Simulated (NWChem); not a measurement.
# Single-point calculation of CH₅NSi (charge +1) (part 1 of 2)

System: CH₅NSi, charge +1, multiplicity 2.
Method: HF/STO-3G, UHF (NWChem 7.3.0).

The geometry is that of the parent species in another charge or spin state. The geometry comes from this level: PBE0-D4/def2-TZVP.

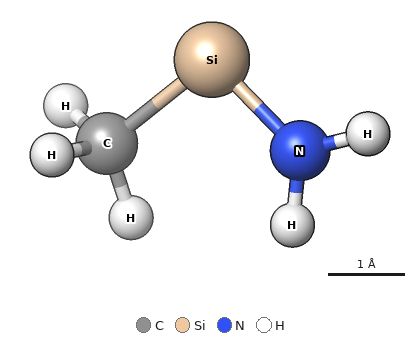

Figure 1. The structure (ball-and-stick view, seen at a tilt). Bond lengths as drawn: C–H 1.09 to 1.10 Å, C–Si 1.90 Å, H–N 1.01 Å and N–Si 1.71 Å.

## Input
```
start nw
memory stack 880 mb heap 220 mb global 1100 mb
charge 1

geometry units angstrom noautosym nocenter noautoz
   C    -0.660000    0.824700   -0.552100
   Si    0.963800    0.653800    0.427700
   N     0.932200   -1.034400    0.690700
   H    -1.026400   -0.101800   -1.004300
   H    -0.562500    1.583400   -1.334100
   H    -1.431400    1.195000    0.135900
   H     1.651200   -1.501900    1.220100
   H     0.225200   -1.675700    0.360300
end

basis "ao basis" spherical bse
   C library STO-3G
   Si library STO-3G
   N library STO-3G
   H library STO-3G
end

scf
   nopen 1
   uhf
   thresh 1e-08
   maxiter 80
end

task scf energy
```

Machine: 1 thread of AMD EPYC (Zen 5), 32 GiB of memory available, shared host.

Run as:
```bash
nwchem nw.nw > nw.out
```

## Output
```
Northwest Computational Chemistry Package (NWChem) 7.3.0
             --------------------------------------------------------

           Job information
           ---------------

    nwchem branch   = 7.3.0
    use scalapack   = T
    input           = nw.nw
    prefix          = nw.
    data base       = ./nw.db
    status          = startup
    nproc           =        1

           Memory information
           ------------------

    heap     =     28835836 doubles =      220.0 Mbytes
    stack    =    115343361 doubles =      880.0 Mbytes
    global   =    144179200 doubles =     1100.0 Mbytes (distinct from heap & stack)
    total    =    288358397 doubles =     2200.0 Mbytes
    verify   = yes
    hardfail = no

           Directory information
           ---------------------

  0 permanent = .
  0 scratch   = .

                                NWChem Input Module
                                -------------------

 Scaling coordinates for geometry "geometry" by  1.889725989
 (inverse scale =  0.529177249)

                             Geometry "geometry" -> ""
                             -------------------------

 Output coordinates in angstroms (scale by  1.889725989 to convert to a.u.)

  No.       Tag          Charge          X              Y              Z
 ---- ---------------- ---------- -------------- -------------- --------------
    1 C                    6.0000    -0.66000000     0.82470000    -0.55210000
    2 Si                  14.0000     0.96380000     0.65380000     0.42770000
    3 N                    7.0000     0.93220000    -1.03440000     0.69070000
    4 H                    1.0000    -1.02640000    -0.10180000    -1.00430000
    5 H                    1.0000    -0.56250000     1.58340000    -1.33410000
    6 H                    1.0000    -1.43140000     1.19500000     0.13590000
    7 H                    1.0000     1.65120000    -1.50190000     1.22010000
    8 H                    1.0000     0.22520000    -1.67570000     0.36030000

      Atomic Mass
      -----------

      C                 12.000000
      Si                27.976930
      N                 14.003070
      H                  1.007825

 Effective nuclear repulsion energy (a.u.)     100.3690978371

            Nuclear Dipole moment (a.u.)
            ----------------------------
        X                 Y               Z
 ---------------- ---------------- ----------------
    28.1846962019    12.0179013970    13.0164326093

            XYZ format geometry
            -------------------
     8
 geometry
 C                    -0.66000000     0.82470000    -0.55210000
 Si                    0.96380000     0.65380000     0.42770000
 N                     0.93220000    -1.03440000     0.69070000
 H                    -1.02640000    -0.10180000    -1.00430000
 H                    -0.56250000     1.58340000    -1.33410000
 H                    -1.43140000     1.19500000     0.13590000
 H                     1.65120000    -1.50190000     1.22010000
 H                     0.22520000    -1.67570000     0.36030000

 ==============================================================================
                                internuclear distances
 ------------------------------------------------------------------------------
       center one      |      center two      | atomic units |  angstroms
 ------------------------------------------------------------------------------
    2 Si               |   1 C                |     3.59840  |     1.90419
    3 N                |   2 Si               |     3.22927  |     1.70886
    4 H                |   1 C                |     2.06762  |     1.09414
    5 H                |   1 C                |     2.06720  |     1.09392
    6 H                |   1 C                |     2.07485  |     1.09796
    7 H                |   3 N                |     1.90458  |     1.00786
    8 H                |   3 N                |     1.90879  |     1.01009
 ------------------------------------------------------------------------------
                         number of included internuclear distances:          7
 ==============================================================================

 ==============================================================================
                                 internuclear angles
 ------------------------------------------------------------------------------
        center 1       |       center 2       |       center 3       |  degrees
 ------------------------------------------------------------------------------
    2 Si               |   1 C                |   4 H                |   114.98
    2 Si               |   1 C                |   5 H                |   110.74
    2 Si               |   1 C                |   6 H                |   107.88
    4 H                |   1 C                |   5 H                |   108.77
    4 H                |   1 C                |   6 H                |   108.02
    5 H                |   1 C                |   6 H                |   106.06
    1 C                |   2 Si               |   3 N                |    98.75
    2 Si               |   3 N                |   7 H                |   121.73
    2 Si               |   3 N                |   8 H                |   126.14
    7 H                |   3 N                |   8 H                |   112.13
 ------------------------------------------------------------------------------
                            number of included internuclear angles:         10
 ==============================================================================

                      Basis "ao basis" -> "" (spherical)
                      -----
  [basis functions not shown]

 Summary of "ao basis" -> "" (spherical)
 ------------------------------------------------------------------------------
       Tag                 Description            Shells   Functions and Types
 ---------------- ------------------------------  ------  ---------------------
 C                           STO-3G                  3        5   2s1p
 Si                          STO-3G                  5        9   3s2p
 N                           STO-3G                  3        5   2s1p
 H                           STO-3G                  1        1   1s

                                 NWChem SCF Module
                                 -----------------

  ao basis        = "ao basis"
  functions       =    24
  atoms           =     8
  alpha electrons =    16
  beta  electrons =    15
  charge          =   1.00
  wavefunction    = UHF
  input vectors   = atomic
  output vectors  = ./nw.movecs
  use symmetry    = F
  symmetry adapt  = F

 Summary of "ao basis" -> "ao basis" (spherical)
 ------------------------------------------------------------------------------
       Tag                 Description            Shells   Functions and Types
 ---------------- ------------------------------  ------  ---------------------
 C                           STO-3G                  3        5   2s1p
 Si                          STO-3G                  5        9   3s2p
 N                           STO-3G                  3        5   2s1p
 H                           STO-3G                  1        1   1s

 Forming initial guess at       0.0s

      Superposition of Atomic Density Guess
      -------------------------------------

 Sum of atomic energies:        -378.57832520

 Renormalizing density from      32.00 to     31

      Non-variational initial energy
      ------------------------------

 Total energy =    -371.384191
 1-e energy   =    -704.267953
 2-e energy   =     232.514664
 HOMO         =      -0.393291
 LUMO         =      -0.152499

 Starting SCF solution at       0.0s

 ----------------------------------------------
         Quadratically convergent UHF

 Convergence threshold     :          1.000E-08
 Maximum no. of iterations :           80
 Integral*density screening:          1.000E-10
 ----------------------------------------------

              iter       energy          gnorm     gmax       time
             ----- ------------------- --------- --------- --------
                 1     -379.3869690612  6.31D-01  1.84D-01      0.1
                 2     -379.4485267742  1.64D-01  5.58D-02      0.1
                 3     -379.4571119888  1.30D-02  5.27D-03      0.2
                 4     -379.4573883069  1.46D-03  5.18D-04      0.5
                 5     -379.4573897208  4.06D-06  2.06D-06      0.8
                 6     -379.4573897208  7.40D-10  2.14D-10      1.1

       Final UHF  results
       ------------------

         Total SCF energy =   -379.457389720810
      One electron energy =   -716.791739073069
      Two electron energy =    236.965251515124
 Nuclear repulsion energy =    100.369097837135

                       Sz =      0.5000
                 Sz(Sz+1) =      0.7500
                      S^2 =      0.7778

        Time for solution =      1.0s

          Final alpha eigenvalues
          -----------------------

              1
    1  -68.3130
    2  -15.5358
    3  -11.2452
    4   -6.2949
    5   -4.3234
    6   -4.3142
    7   -4.3106
    8   -1.3082
    9   -1.1312
   10   -0.8884
   11   -0.8350
   12   -0.7478
   13   -0.7348
   14   -0.6756
   15   -0.5975
   16   -0.5611
   17   -0.0593
   18    0.1811
   19    0.2916
   20    0.4615
   21    0.4832
   22    0.5233
   23    0.5324
   24    0.5577

          Final beta eigenvalues
          ----------------------

              1
    1  -68.3046
    2  -15.5386
    3  -11.2383
    4   -6.2792
    5   -4.3058
    6   -4.3035
    7   -4.2929
    8   -1.3138
    9   -1.1054
   10   -0.8416
   11   -0.8306
   12   -0.7320
   13   -0.7273
   14   -0.6341
   15   -0.5972
   16   -0.1527
   17   -0.0126
   18    0.2420
   19    0.3290
   20    0.4691
   21    0.4924
   22    0.5294
   23    0.5415
   24    0.5686

                    UHF Final Alpha Molecular Orbital Analysis
                    ------------------------------------------

 Vector    6  Occ=1.000000D+00  E=-4.314190D+00
              MO Center=  9.6D-01,  6.5D-01,  4.3D-01, r^2= 1.0D-01
   Bfn.  Coefficient  Atom+Function         Bfn.  Coefficient  Atom+Function
  ----- ------------  ---------------      ----- ------------  ---------------
    10      0.822435  2 Si pz                 8     -0.510634  2 Si px

 Vector    7  Occ=1.000000D+00  E=-4.310650D+00
              MO Center=  9.6D-01,  6.6D-01,  4.3D-01, r^2= 1.0D-01
   Bfn.  Coefficient  Atom+Function         Bfn.  Coefficient  Atom+Function
  ----- ------------  ---------------      ----- ------------  ---------------
     9      0.786939  2 Si py                 8     -0.420258  2 Si px
    10     -0.396897  2 Si pz

 Vector    8  Occ=1.000000D+00  E=-1.308151D+00
              MO Center=  9.2D-01, -9.9D-01,  6.8D-01, r^2= 9.3D-01
   Bfn.  Coefficient  Atom+Function         Bfn.  Coefficient  Atom+Function
  ----- ------------  ---------------      ----- ------------  ---------------
    16      0.759417  3 N  s                 15     -0.222755  3 N  s
    11      0.169267  2 Si s                 24      0.154642  8 H  s
    23      0.153385  7 H  s

 Vector    9  Occ=1.000000D+00  E=-1.131191D+00
              MO Center= -5.8D-01,  7.7D-01, -4.8D-01, r^2= 1.4D+00
   Bfn.  Coefficient  Atom+Function         Bfn.  Coefficient  Atom+Function
  ----- ------------  ---------------      ----- ------------  ---------------
     2      0.656377  1 C  s                  1     -0.220329  1 C  s
    11      0.169905  2 Si s                 22      0.169169  6 H  s
    20      0.167787  4 H  s                 21      0.164580  5 H  s

 Vector   10  Occ=1.000000D+00  E=-8.884170D-01
              MO Center=  7.2D-01, -1.5D-01,  4.1D-01, r^2= 2.5D+00
   Bfn.  Coefficient  Atom+Function         Bfn.  Coefficient  Atom+Function
  ----- ------------  ---------------      ----- ------------  ---------------
    11      0.674927  2 Si s                 18      0.420853  3 N  py
     7     -0.240534  2 Si s                 24     -0.233608  8 H  s
     3      0.152776  1 C  px

 Vector   11  Occ=1.000000D+00  E=-8.350037D-01
              MO Center=  8.6D-01, -1.1D+00,  6.5D-01, r^2= 1.6D+00
   Bfn.  Coefficient  Atom+Function         Bfn.  Coefficient  Atom+Function
  ----- ------------  ---------------      ----- ------------  ---------------
    17      0.503150  3 N  px                23      0.394202  7 H  s
    24     -0.338574  8 H  s                 19      0.317520  3 N  pz

 Vector   12  Occ=1.000000D+00  E=-7.477747D-01
              MO Center= -5.1D-01,  4.7D-01, -5.3D-01, r^2= 1.9D+00
   Bfn.  Coefficient  Atom+Function         Bfn.  Coefficient  Atom+Function
  ----- ------------  ---------------      ----- ------------  ---------------
     4      0.503744  1 C  py                20     -0.445487  4 H  s
    13      0.204616  2 Si py                18     -0.198619  3 N  py
    21      0.199350  5 H  s                 11      0.168689  2 Si s

 Vector   13  Occ=1.000000D+00  E=-7.348108D-01
              MO Center= -7.7D-01,  1.0D+00, -4.8D-01, r^2= 1.3D+00
   Bfn.  Coefficient  Atom+Function         Bfn.  Coefficient  Atom+Function
  ----- ------------  ---------------      ----- ------------  ---------------
     5      0.500504  1 C  pz                22      0.428775  6 H  s
    21     -0.346258  5 H  s                  3     -0.309043  1 C  px

 Vector   14  Occ=1.000000D+00  E=-6.755550D-01
              MO Center=  2.5D-01,  3.7D-01,  1.9D-02, r^2= 2.9D+00
   Bfn.  Coefficient  Atom+Function         Bfn.  Coefficient  Atom+Function
  ----- ------------  ---------------      ----- ------------  ---------------
    18      0.432669  3 N  py                13     -0.339395  2 Si py
    11     -0.328610  2 Si s                  4      0.301880  1 C  py
     3     -0.296507  1 C  px                21      0.256518  5 H  s
    16      0.218319  3 N  s                 23     -0.204852  7 H  s
     5     -0.188304  1 C  pz
```

Cost: the NWChem run behind this (8 atoms in its input) took 1.6 s on one thread of AMD EPYC 9R45 (Zen 5). The machine was shared with other jobs, which can slow a run.
